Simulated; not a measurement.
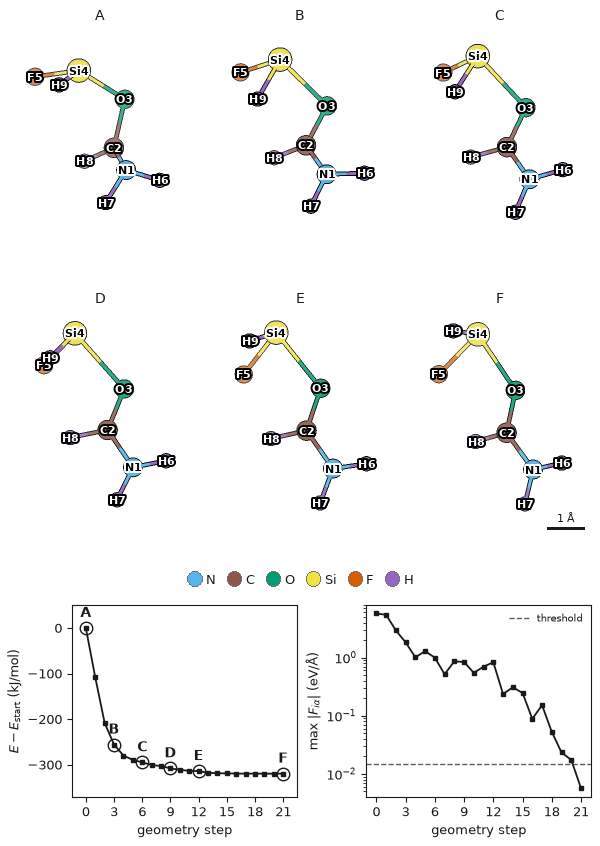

Frames of a relaxation of CH4FNOSi, marked on the history of the run. A ball-and-stick model, seen from a free direction.

The run was meant to prepare an end point of a later path (inversion) calculation, from a guessed geometry; whether the relaxed structure still is that end point isn't judged here.

Level of theory: RKS BHLYP/def2-SVP. (no spin polarisation; force threshold 0.015 eV/Å; at most 40 steps)

**Describe the path.**

The atom that moves furthest after the best rigid fit is H9 (1.09 Å). Largest moves by element: H 1.09 Å, O 0.88 Å, Si 0.65 Å, N 0.62 Å, C 0.51 Å, F 0.42 Å. Near-neighbour distances that change, for instance: C2–Si4 2.372 → 2.853 Å, O3–Si4 1.567 → 1.989 Å, N1–C2 1.466 → 1.322 Å, C2–O3 1.370 → 1.226 Å. Among the angles between lasting bonds that change: O3–Si4–H9 115.7° → 87.7°, O3–Si4–F5 108.5° → 88.5°, C2–O3–Si4 107.6° → 123.3°. Among other motions, groups turn about O3–Si4 by about 65°. Over 21 geometry steps the energy falls by 319.5 kJ/mol. Largest force component: 5.7 eV/Å at the start, 0.0057 eV/Å at the end. The run took 3.5 min on 1 thread of Intel(R) Xeon(R) Processor @ 2.50GHz (Skylake/Cascade Lake) (shared host), peak memory 0.2 GiB. From step 0 to 3: H9 moves most (0.53 Å), energy −255.8 kJ/mol. From step 3 to 6: N and H atoms move most (0.23 Å), energy −38.8 kJ/mol. From step 6 to 9: H9 moves most (0.47 Å), energy −13.2 kJ/mol. From step 9 to 12: H9 moves most (0.45 Å), energy −6.07 kJ/mol. From step 12 to 21: H9 moves most (0.32 Å), energy −5.55 kJ/mol.

```json
{"step": "0", "E − E(0), kJ/mol": "0.00", "largest force component, eV/Å": "5.7202"}
{"step": "1", "E − E(0), kJ/mol": "-108.16", "largest force component, eV/Å": "5.4290"}
{"step": "2", "E − E(0), kJ/mol": "-208.27", "largest force component, eV/Å": "2.9269"}
{"step": "3", "E − E(0), kJ/mol": "-255.83", "largest force component, eV/Å": "1.8239"}
{"step": "4", "E − E(0), kJ/mol": "-279.68", "largest force component, eV/Å": "1.0096"}
{"step": "5", "E − E(0), kJ/mol": "-289.38", "largest force component, eV/Å": "1.2859"}
{"step": "6", "E − E(0), kJ/mol": "-294.68", "largest force component, eV/Å": "0.9964"}
{"step": "7", "E − E(0), kJ/mol": "-300.38", "largest force component, eV/Å": "0.5165"}
{"step": "8", "E − E(0), kJ/mol": "-302.88", "largest force component, eV/Å": "0.8611"}
{"step": "9", "E − E(0), kJ/mol": "-307.87", "largest force component, eV/Å": "0.8382"}
{"step": "10", "E − E(0), kJ/mol": "-311.07", "largest force component, eV/Å": "0.5457"}
{"step": "11", "E − E(0), kJ/mol": "-313.34", "largest force component, eV/Å": "0.6981"}
{"step": "12", "E − E(0), kJ/mol": "-313.94", "largest force component, eV/Å": "0.8304"}
{"step": "13", "E − E(0), kJ/mol": "-317.31", "largest force component, eV/Å": "0.2359"}
{"step": "14", "E − E(0), kJ/mol": "-318.68", "largest force component, eV/Å": "0.3084"}
{"step": "15", "E − E(0), kJ/mol": "-318.80", "largest force component, eV/Å": "0.2466"}
{"step": "16", "E − E(0), kJ/mol": "-319.35", "largest force component, eV/Å": "0.0883"}
{"step": "17", "E − E(0), kJ/mol": "-319.40", "largest force component, eV/Å": "0.1520"}
{"step": "18", "E − E(0), kJ/mol": "-319.45", "largest force component, eV/Å": "0.0528"}
{"step": "19", "E − E(0), kJ/mol": "-319.49", "largest force component, eV/Å": "0.0234"}
{"step": "20", "E − E(0), kJ/mol": "-319.49", "largest force component, eV/Å": "0.0174"}
{"step": "21", "E − E(0), kJ/mol": "-319.50", "largest force component, eV/Å": "0.0057"}
```
